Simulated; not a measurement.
```xyz
15

Si   -0.8313   -0.5723   -0.8209
Si    1.2297   -0.0416   -1.7534
F    -1.5413   -1.6776   -1.7486
F    -0.7055   -1.3662    0.5738
O    -1.9603    0.6103   -0.7027
H     0.3707    0.9233    1.5182
O     0.2729    1.2836    0.6149
H     1.1491   -0.5033    3.3277
O     0.3347   -0.1779    2.9382
H     1.4785   -0.8914   -2.9513
H     1.2396    1.3806   -2.1728
H     2.3050   -0.3010   -0.7640
H    -2.7981    0.4019   -1.1227
H    -0.5068    1.8458    0.6256
H    -0.0370   -0.9143    2.4379
```

The reactant side of a reaction path; geometry: PBE0-D4/def2-TZVP.

Theory: RKS PBE0-D4/def2-TZVPP.

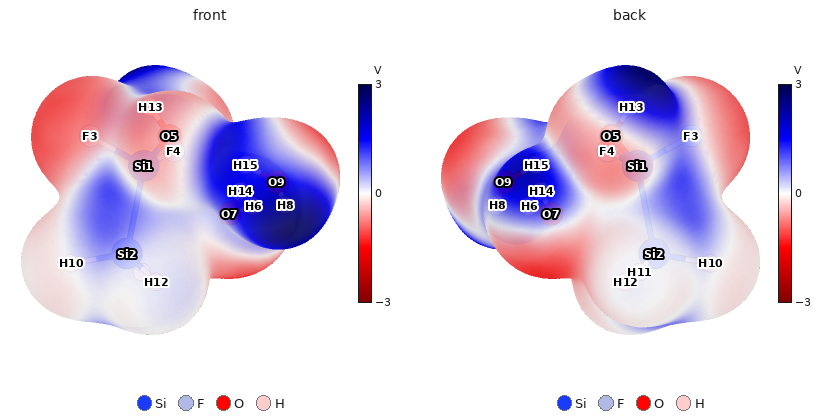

F$_{2}$H$_{4}$OSi$_{2}$···H$_{2}$O···H$_{2}$O. The molecular electrostatic potential painted on the density surface at 0.002 e/bohr³, seen from the front and from behind; red is negative and blue positive.

Q: Where is the surface potential most negative and most positive?

A: The most negative region (about −1.3 V, or −30 kcal/mol for a unit charge) lies over O7, the most positive (about +2.8 V, or +65 kcal/mol for a unit charge) over H8 and H13. O7 is a likely acceptor of a hydrogen bond.

Cost: a run of the PBE0-D4/def2-TZVPP calculation behind this (15 atoms in its input) took 6.5 s of wall time on one NVIDIA H100 GPU, with 4 threads of AMD EPYC 7R13. Command: `dft run in.yaml --threads 4 --pin off --events-out ev --progress --plain --max-ram 66560MiB --backend cuda --devices 0, --max-vram 37GiB`. The host and GPU were shared, and the program was a development build.
